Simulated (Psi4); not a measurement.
C2H5ClSi: single-point calculation

System: C2H5ClSi.
Method: wB97X-D/6-311++G(3df,3pd), RKS (Psi4 1.11).

The geometry comes from this level: PBE0-D4/def2-TZVP.

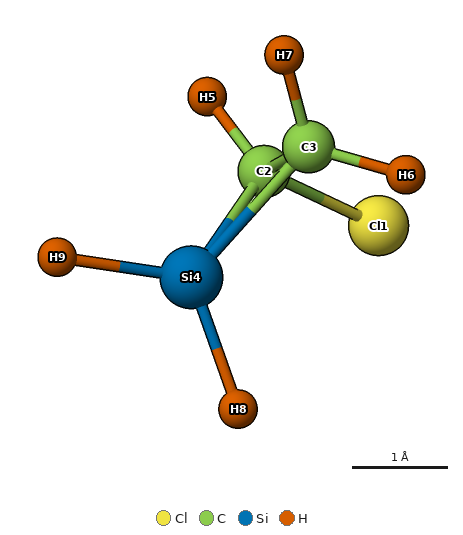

*The input geometry (ball-and-stick view, seen at a tilt; atoms are numbered from 1 in the order of the input).*

### Input file (calc.py)
```python
import psi4

psi4.set_memory(1600000000)
psi4.set_num_threads(1)
psi4.set_output_file('psi4.out', False)

m = psi4.geometry("""
Cl    -0.610200    -0.416600    -2.254300
C     -0.442600     0.373500    -0.689900
C      0.930400     0.305100    -0.014300
Si    -0.417500    -0.575100     0.903900
H     -0.899600     1.356600    -0.714500
H      1.659300    -0.322300    -0.518200
H      1.345700     1.248900     0.324100
H     -0.452800    -2.048100     0.838700
H     -1.023900     0.031800     2.107300
symmetry c1
""")

psi4.set_options(dict(basis='6-311++G(3df,3pd)', reference='rks', puream=True, scf_type='df', dft_radial_points=99, dft_spherical_points=590))

energy_value, wavefunction = psi4.energy("WB97X-D", return_wfn=True)
print(f'total energy {energy_value:.8f} hartree = {energy_value * 27.211386:.5f} eV')
```

Machine: 1 thread of Intel Xeon @ 2.50GHz (Skylake/Cascade Lake), 189 GiB of memory available, shared host.

Launch command:
```bash
python calc.py
```

### Log
```
Psi4 1.11 release

   => Loading Basis Set <=

    Name: 6-311++G(3DF,3PD)
    Role: ORBITAL
    Keyword: BASIS

   => WB97X-D: Empirical Dispersion <=

    Chai and Head-Gordon Dispersion Correction

        s6 =       1.000000

         ---------------------------------------------------------
                                   SCF
                              RKS Reference
                        1 Threads,   1525 MiB Core
         ---------------------------------------------------------

  ==> Geometry <==

    Molecular point group: c1
    Full point group: C1

    Geometry (in Angstrom), charge = 0, multiplicity = 1:

       Center              X                  Y                   Z               Mass
    ------------   -----------------  -----------------  -----------------  -----------------
         CL          -0.321770704819    -0.174762862409    -1.602682233029    34.968852682000
         C           -0.154170704819     0.615337137591    -0.038282233029    12.000000000000
         C            1.218829295181     0.546937137591     0.637317766971    12.000000000000
         SI          -0.129070704819    -0.333262862409     1.555517766971    27.976926534650
         H           -0.611170704819     1.598437137591    -0.062882233029     1.007825032230
         H            1.947729295181    -0.080462862409     0.133417766971     1.007825032230
         H            1.634129295181     1.490737137591     0.975717766971     1.007825032230
         H           -0.164370704819    -1.806262862409     1.490317766971     1.007825032230
         H           -0.735470704819     0.273637137591     2.758917766971     1.007825032230

  Running in c1 symmetry.

  Rotational constants: A =      0.35846  B =      0.08966  C =      0.07957 [cm^-1]
  Rotational constants: A =  10746.49965  B =   2687.80886  C =   2385.53581 [MHz]
  Nuclear repulsion =  202.012907020637186

  Charge       = 0
  Multiplicity = 1
  Electrons    = 48
  Nalpha       = 24
  Nbeta        = 24

  ==> Algorithm <==

  SCF Algorithm Type is DF.
  DIIS enabled.
  MOM disabled.
  Fractional occupation disabled.
  Guess Type is SAD.
  Energy threshold   = 1.00e-06
  Density threshold  = 1.00e-06
  Integral threshold = 1.00e-12

  ==> Primary Basis <==

  Basis Set: 6-311++G(3DF,3PD)
    Blend: 6-311++G(3DF,3PD)
    Number of shells: 100
    Number of basis functions: 262
    Number of Cartesian functions: 291
    Spherical Harmonics?: true
    Max angular momentum: 3

  ==> DFT Potential <==

   => LibXC <=

    Version 7.1.2

   => Composite Functional: WB97X-D <=

    wB97X-D Hyb-GGA Exchange-Correlation Functional

    Deriv               =              1
    GGA                 =           TRUE
    Meta                =          FALSE

    Exchange Hybrid     =           TRUE
    MP2 Hybrid          =          FALSE

   => Exchange-Correlation Functionals <=

    1.0000   wB97X-D range-separated functional

   => Exact (HF) Exchange <=

    0.7780            HF,LR [omega = 0.2000]
    0.2220               HF

   => LibXC Density Thresholds  <==

    XC_HYB_GGA_XC_WB97X_D:  1.00E-14

   => Molecular Quadrature <=

    Radial Scheme          =       TREUTLER
    Pruning Scheme         =           NONE
    Nuclear Scheme         =       TREUTLER

    Blocking Scheme        =         OCTREE
    BS radius alpha        =              1
    Pruning alpha          =              1
    Radial Points          =             99
    Spherical Points       =            590
    Total Points           =         500337
    Total Blocks           =           3556
    Max Points             =            256
    Max Functions          =            249
    Weights Tolerance      =       1.00E-15

   => Loading Basis Set <=

    Name: (6-311++G(3DF,3PD) AUX)
    Role: JKFIT
    Keyword: DF_BASIS_SCF

  ==> Integral Setup <==

  DFHelper Memory: AOs need 1.094 GiB; user supplied 1.094 GiB.
  SCF_SUBTYPE=INCORE selected. In-core MEM_DF algorithm will be used.
  Using in-core AOs.

  ==> MemDFJK: Density-Fitted J/K Matrices <==

    J tasked:                   Yes
    K tasked:                   Yes
    wK tasked:                  Yes
    Omega:                2.000E-01
    Memory [MiB]:              1120
    Algorithm:                 Core
    Schwarz Cutoff:           1E-12
    Mask sparsity (%):       3.9625
    Fitting Condition:        1E-10

   => Auxiliary Basis Set <=

  Basis Set: (6-311++G(3DF,3PD) AUX)
    Blend: AUG-CC-PVTZ-JKFIT
    Number of shells: 214
    Number of basis functions: 730
    Number of Cartesian functions: 897
    Spherical Harmonics?: true
    Max angular momentum: 4

  Cached 0.9% of DFT collocation blocks in 0.022 [GiB].

  Minimum eigenvalue in the overlap matrix is 2.8406171533E-05.
  Reciprocal condition number of the overlap matrix is 2.2790129463E-06.
    Using symmetric orthogonalization.

  ==> Pre-Iterations <==

  SCF Guess: Superposition of Atomic Densities via on-the-fly atomic UHF (no occupation information).

   -------------------------
    Irrep   Nso     Nmo
   -------------------------
     A        262     262
   -------------------------
    Total     262     262
   -------------------------

  ==> Iterations <==

                           Total Energy        Delta E     RMS |[F,P]|

   @DF-RKS iter SAD:  -828.60441283578189   -8.28604e+02   0.00000e+00
   @DF-RKS iter   1:  -828.63391398942269   -2.95012e-02   2.80559e-03 DIIS/ADIIS
   @DF-RKS iter   2:  -828.62769754236558    6.21645e-03   2.69362e-03 DIIS/ADIIS
   @DF-RKS iter   3:  -828.88578760327368   -2.58090e-01   3.45655e-04 DIIS/ADIIS
   @DF-RKS iter   4:  -828.88892550971002   -3.13791e-03   1.01237e-04 DIIS/ADIIS
   @DF-RKS iter   5:  -828.88925935050770   -3.33841e-04   3.81839e-05 DIIS
   @DF-RKS iter   6:  -828.88931012834587   -5.07778e-05   6.39877e-06 DIIS
   @DF-RKS iter   7:  -828.88931254487579   -2.41653e-06   1.45380e-06 DIIS
   @DF-RKS iter   8:  -828.88931271816227   -1.73286e-07   4.39856e-07 DIIS
  Energy and wave function converged.

  ==> Post-Iterations <==

   Electrons on quadrature grid:
      Ntotal   =   47.9999986175 ; deviation = -1.382e-06

    Orbital Energies [Eh]
    ---------------------

    Doubly Occupied:

       1A   -101.709320     2A    -66.261993     3A    -10.339780
       4A    -10.291701     5A     -9.578044     6A     -7.326582
       7A     -7.317786     8A     -7.317550     9A     -5.398047
      10A     -3.742457    11A     -3.741995    12A     -3.741486
      13A     -0.963010    14A     -0.860232    15A     -0.687414
      16A     -0.623952    17A     -0.564765    18A     -0.528559
      19A     -0.470351    20A     -0.452507    21A     -0.443428
      22A     -0.402364    23A     -0.361128    24A     -0.326106

    Virtual:

      25A      0.038336    26A      0.044652    27A      0.057702
      28A      0.064356    29A      0.072962    30A      0.077957
      31A      0.083507    32A      0.095411    33A      0.105540
      34A      0.116184    35A      0.124974    36A      0.128776
      37A      0.144354    38A      0.150169    39A      0.154266
      40A      0.160877    41A      0.162396    42A      0.169308
      43A      0.172890    44A      0.183020    45A      0.188794
      46A      0.194848    47A      0.199394    48A      0.216617
      49A      0.229581    50A      0.250630    51A      0.268815
      52A      0.278488    53A      0.287002    54A      0.301508
      55A      0.325106    56A      0.335578    57A      0.339033
      58A      0.363495    59A      0.374379    60A      0.386199
      61A      0.398455    62A      0.406490    63A      0.420389
      64A      0.425949    65A      0.442078    66A      0.460041
      67A      0.463590    68A      0.465519    69A      0.482252
      70A      0.485566    71A      0.503556    72A      0.513820
      73A      0.527760    74A      0.550839    75A      0.556222
      76A      0.568222    77A      0.576185    78A      0.585923
      79A      0.608304    80A      0.629124    81A      0.638811
      82A      0.670166    83A      0.670973    84A      0.699430
      85A      0.705765    86A      0.709486    87A      0.726039
      88A      0.735606    89A      0.761738    90A      0.773730
      91A      0.776286    92A      0.800603    93A      0.812979
      94A      0.843714    95A      0.864111    96A      0.890213
      97A      0.894300    98A      0.911281    99A      0.935685
     100A      0.947810   101A      0.953155   102A      0.963484
     103A      0.978999   104A      1.014690   105A      1.026977
     106A      1.044170   107A      1.073415   108A      1.106026
     109A      1.114981   110A      1.165982   111A      1.181519
     112A      1.197899   113A      1.223668   114A      1.249972
     115A      1.259130   116A      1.273891   117A      1.292547
     118A      1.318371   119A      1.339700   120A      1.354541
     121A      1.372732   122A      1.399195   123A      1.408909
     124A      1.449128   125A      1.468391   126A      1.485538
     127A      1.622221   128A      1.645766   129A      1.651691
     130A      1.670480   131A      1.700933   132A      1.752074
     133A      1.810233   134A      1.826146   135A      1.860207
     136A      1.871447   137A      1.880453   138A      1.911926
     139A      1.956889   140A      2.042850   141A      2.055562
     142A      2.068002   143A      2.080606   144A      2.104444
     145A      2.126830   146A      2.192124   147A      2.200572
     148A      2.233827   149A      2.240592   150A      2.293177
     151A      2.354049   152A      2.384824   153A      2.393207
     154A      2.432503   155A      2.438679   156A      2.465448
     157A      2.493832   158A      2.497641   159A      2.530524
     160A      2.597329   161A      2.679252   162A      2.718092
     163A      2.746674   164A      2.776176   165A      2.826109
     166A      2.836473   167A      2.859585   168A      2.904543
     169A      2.923502   170A      2.969637   171A      2.998369
     172A      3.037720   173A      3.081644   174A      3.114024
     175A      3.144520   176A      3.166207   177A      3.191745
     178A      3.225905   179A      3.235480   180A      3.249749
     181A      3.271441   182A      3.335934   183A      3.372001
     184A      3.387472   185A      3.397405   186A      3.429003
     187A      3.477561   188A      3.517977   189A      3.534010
     190A      3.614109   191A      3.672481   192A      3.724063
     193A      3.743508   194A      3.759777   195A      3.810466
     196A      3.879539   197A      3.943329   198A      3.982689
     199A      4.037080   200A      4.053823   201A      4.086276
     202A      4.113268   203A      4.206844   204A      4.317871
     205A      4.380113   206A      4.422015   207A      4.499020
     208A      4.521682   209A      4.567905   210A      4.625443
     211A      4.649515   212A      4.685685   213A      4.783118
     214A      4.856173   215A      4.881714   216A      4.934455
     217A      5.029715   218A      5.215830   219A      5.275761
     220A      5.306813   221A      5.321084   222A      5.412967
     223A      5.456784   224A      5.496862   225A      5.921556
     226A      6.544584   227A      7.315723   228A      7.404223
     229A      7.555772   230A      7.675314   231A      7.711720
     232A      7.778920   233A      7.809115   234A      7.870521
     235A      8.110175   236A      8.424148   237A      8.458119
     238A      8.470071   239A      8.490016   240A      8.503178
     241A      8.523711   242A      8.578455   243A      8.582974
     244A      8.602073   245A      8.699147   246A      8.737130
     247A      8.985639   248A      9.031532   249A      9.527953
     250A      9.687905   251A      9.779903   252A     10.152370
     253A     11.647949   254A     12.298076   255A     12.342648
     256A     25.358169   257A     25.996062   258A     26.271141
     259A     26.477095   260A     28.122280   261A    142.215213
     262A    216.252531

    Final Occupation by Irrep:
              A
    DOCC [    24 ]
    NA   [    24 ]
    NB   [    24 ]

  @DF-RKS Final Energy:  -828.88931271816227

   => Energetics <=

    Nuclear Repulsion Energy =            202.0129070206371864
    One-Electron Energy =               -1544.4159719163324098
    Two-Electron Energy =                 557.9962425560471502
    DFT Exchange-Correlation Energy =     -44.4796073193088901
    Empirical Dispersion Energy =          -0.0028830592052230
    VV10 Nonlocal Energy =                  0.0000000000000000
    Total Energy =                       -828.8893127181622731

Computation Completed

Properties will be evaluated at   0.000000,   0.000000,   0.000000 [a0]

Properties computed using the SCF density matrix

 Multipole Moments:

 ------------------------------------------------------------------------------------
     Multipole            Electronic (a.u.)      Nuclear  (a.u.)        Total (a.u.)
 ------------------------------------------------------------------------------------

 L = 1.  Multiply by 2.5417464519 to convert [e a0] to [Debye]
 Dipole X            :         -2.0990226            2.2331010            0.1340784
 Dipole Y            :         -1.3095768            1.5365034            0.2269266
 Dipole Z            :         -5.6686163            6.4654198            0.7968035
 Magnitude           :                                                    0.8392667

 ------------------------------------------------------------------------------------

	total time  =        164 seconds =       2.73 minutes
```

### Standard output
```
total energy -828.88931272 hartree = -22555.22704 eV
```

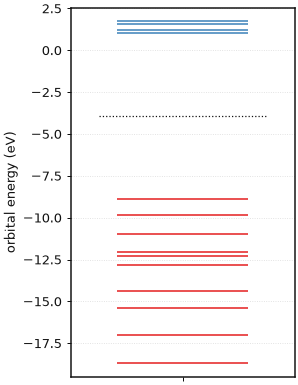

*Orbital energies near the frontier; the dotted line parts filled from empty levels, and levels within 0.02 eV of each other stand side by side.*

Highest filled −8.87 eV, lowest empty 1.04 eV, 9.91 eV apart.

### Key numbers

```csv
quantity,value
outcome,converged
total energy,−828.889313 hartree
dispersion energy,−0.002883 hartree
basis functions,262
HOMO,−8.87 eV
LUMO,1.04 eV
dipole moment,2.13 D
wall time,2.8 min
peak memory,1.4 GiB
```
